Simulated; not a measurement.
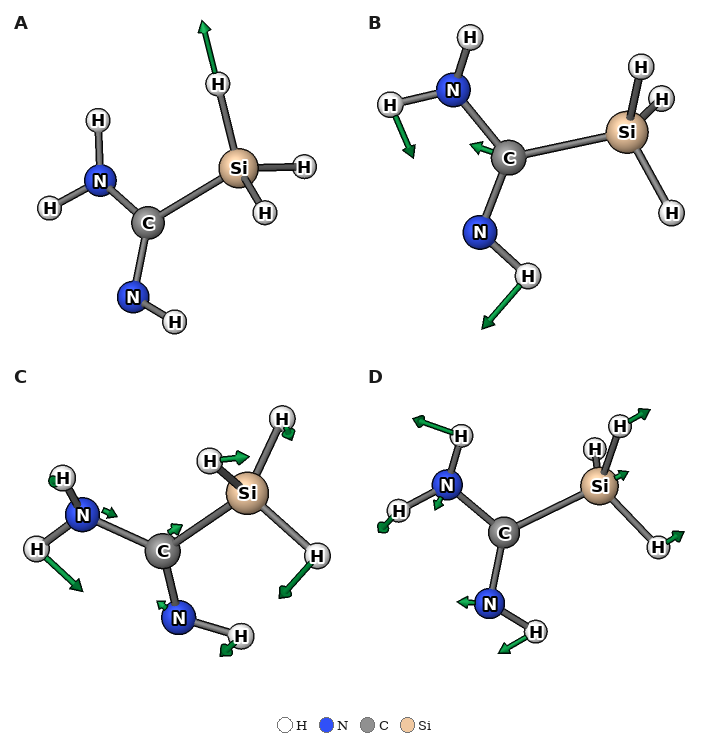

4 normal modes of one molecule or complex, as arrows. Harmonic vibrations computed with RKS PBE0-D4/def2-TZVP at a stationary point of the same level.

Question: Match the panels to the wavenumbers 422 cm⁻¹, 679 cm⁻¹, 1390 cm⁻¹, 2214 cm⁻¹.

Answer: A: 2214 cm⁻¹, Si–H stretching
B: 1390 cm⁻¹
C: 679 cm⁻¹
D: 422 cm⁻¹

Timing: a run of the PBE0-D4/def2-TZVP vibrational analysis behind this (10 atoms in its input) took 82 s of wall time on 4 threads of Arm Neoverse V1. The host was shared, so the time is rough. The program was a development build.
